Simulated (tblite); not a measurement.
# Polarizability calculation of C$_{2}$ClF$_{2}$Si

C$_{2}$ClF$_{2}$Si, multiplicity 2, SMILES [C]#C[Si](F)(F)Cl, computed with GFN2-xTB, R-SCC (tblite 0.8.0).

The geometry: force field.

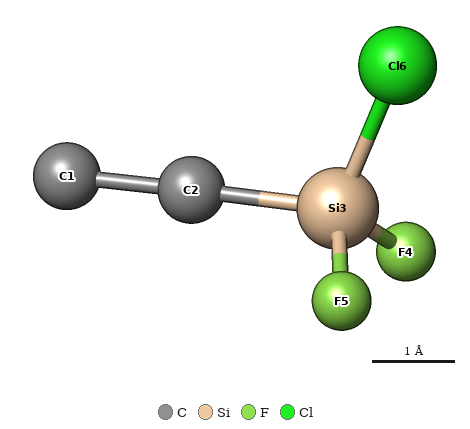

The input geometry (ball-and-stick view, seen at a tilt; atoms are numbered from 1 in the order of the input). Bond lengths as drawn: Cl–Si 2.05 Å, C–C 1.61 Å, C–Si 1.89 Å and F–Si 1.53 to 1.63 Å.

Input file (xtb_job.py):
```python
import json
import numpy as np
from tblite.interface import Calculator
from tblite.library import ffi

symbols = ["C", "C", "Si", "F", "F", "Cl"]
numbers = np.array([6, 6, 14, 9, 9, 17])
positions = np.array([
    [1.093900, -2.002200, 1.790100],
    [0.484600, -0.913700, 0.774400],
    [-0.217800, 0.353800, -0.443300],
    [-1.033600, -0.359000, -1.529200],
    [1.024400, 1.088600, -1.197600],
    [-1.309400, 1.768500, 0.559400],
]) / 0.5291772

def dipole(field):
    calculator = Calculator("GFN2-xTB", numbers, positions, charge=0, uhf=1)
    calculator.set("verbosity", 0)
    calculator.set("accuracy", 0.01)
    calculator.set("max-iter", 50)
    calculator.set("guess", 0)  # sad
    calculator.add("electric-field", ffi.new("double[3]", list(field)))
    return calculator.singlepoint()

F = 0.002  # field step, atomic units
result = dipole([0.0, 0.0, 0.0])
alpha = np.array([(dipole(F * v).get('dipole') - dipole(-F * v).get('dipole')) / (2 * F) for v in np.eye(3)])
print(f"E = {result.get('energy'):.8f} Eh")
print("polarizability tensor (bohr^3)")
for row in alpha:
    print("".join(f"{v:12.4f}" for v in row))
w = np.linalg.eigvalsh((alpha + alpha.T) / 2)
print("principal values", np.round(w, 3), " isotropic %.3f" % w.mean())
out = {k: np.asarray(result.get(k)).tolist() for k in ("energy", "gradient", "charges", "dipole", "orbital-energies", "orbital-occupations")}
out.update(symbols=symbols, positions=(positions * 0.529177210903).tolist(), alpha=alpha.tolist())
json.dump(out, open("results.json", "w"))
```

Run on 1 thread of Intel Xeon (Granite Rapids), 192 GiB of memory available, shared host.

Command:
```bash
python xtb_job.py
```

Output:
```
E = -19.86245438 Eh
polarizability tensor (bohr^3)
     71.1765    -30.8414     -1.1853
    -30.8317     95.4899     -1.6520
     -1.1907     -1.6305     61.4844
principal values [ 49.874  61.789 116.488]  isotropic 76.050
```

Summary:

- outcome: converged
- total energy: −19.862454 hartree
- basis functions: 34
- largest force: 9.540 eV/Å
- dipole moment: 2.06 D
- peak memory: 0.11 GiB

Settings chosen away from the usual ones: field; guess; max_iter.

The tblite run behind this (6 atoms in its input) took 0.14 s of wall time on one thread of Intel Xeon 6975P-C (Granite Rapids). The machine was shared, so the time is rough.
